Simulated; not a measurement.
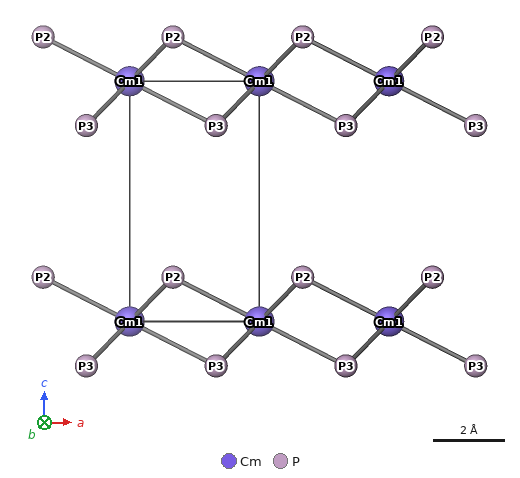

Crystalline CmP2 (built on the CdI2 type) (coarse preliminary run), before the relaxation. Style: ball-and-stick. Shown: the cell of the calculation, repeated 2 × 1 × 1 with one cell outlined, along the b axis.

Case: volume 36.294 Å^3/atom.

All numbers below come from an electronic-structure code, DFT PBE+U, scalar-relativistic, plane waves, PAW.

The input:
```yaml
crystal:
  lattice:
    - [4.2798433538, 0.0, 0.0]
    - [-2.1399216769, 3.7064530687, 0.0]
    - [0.0, 0.0, 6.8637995593]
  atoms:
    - { symbol: Cm, position: [0.0, 0.0, 0.0], spin: 7.31 }
    - { symbol: P, position: [0.3333333333, 0.6666666667, 0.1845308957] }
    - { symbol: P, position: [0.6666666667, 0.3333333333, 0.8154691043] }
basis:
  ecutwfc: 420
  ecutrho_ratio: 4
kpoints:
  mp_grid: { grid: [6, 6, 4] }
hamiltonian:
  xc: pbe
  hubbard:
    sites:
      - { species: Cm, l: f, u_eff: 4.0, starting_ns: start.occupation_matrices }
    ns_hold: { iters: 6 }
scf:
  occupations: { method: gaussian, width: 0.05 }
  lower_state_search: "off"
output:
  forces: true
  stress: true
  eigenvalues: true
  populations: true
magnetization:
  spin_polarized: true
relax:
  f_tol: 0.01
  max_steps: 40
  cell: { stress_tol: 0.1, fix: [volume] }
```

Q: Where does the relaxation end?

A: After 3 accepted moves (4 points after the start) the energy has fallen by 0.5 meV per cell of the calculation. The largest force component goes from 0.0032 to 0.0093 eV/Å. Pressure: −0.14 GPa at the start and −0.35 GPa at the end. At 1 point the geometry stayed and the basis and grid were re-selected for the new cell (energy shift of less than 0.05 meV per cell of the calculation at most each time). The atoms keep their places relative to the cell (all moves are under 0.005 Å). The drawn cell changes at constant volume: a = b 4.280 → 4.299 Å (+0.4 %), c 6.864 → 6.804 Å (−0.9 %). Near-neighbour distances that change, for instance: Cm1–P2 2.777 → 2.782 Å. The space group stays P-3m1 (No. 164). The run may lie on a higher electronic state than the lowest, so the end point isn't shown to be the ground-state structure. The run took roughly 18 core-seconds on a shared host.

Final geometry:

```xyz
3
Lattice="4.2985 0.0000 0.0000 -2.1493 3.7226 0.0000 0.0000 0.0000 6.8043" Properties=species:S:1:pos:R:3 pbc="T T T"
Cm    2.1493    3.7226    6.8043
P     0.0000    2.4818    1.2574
P     2.1493    1.2409    5.5469
```

After the run, drawn alike:

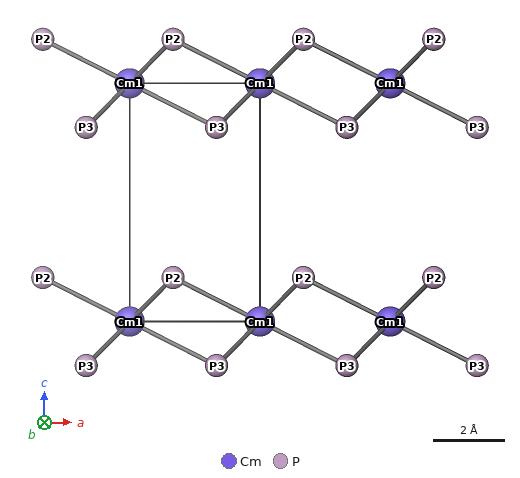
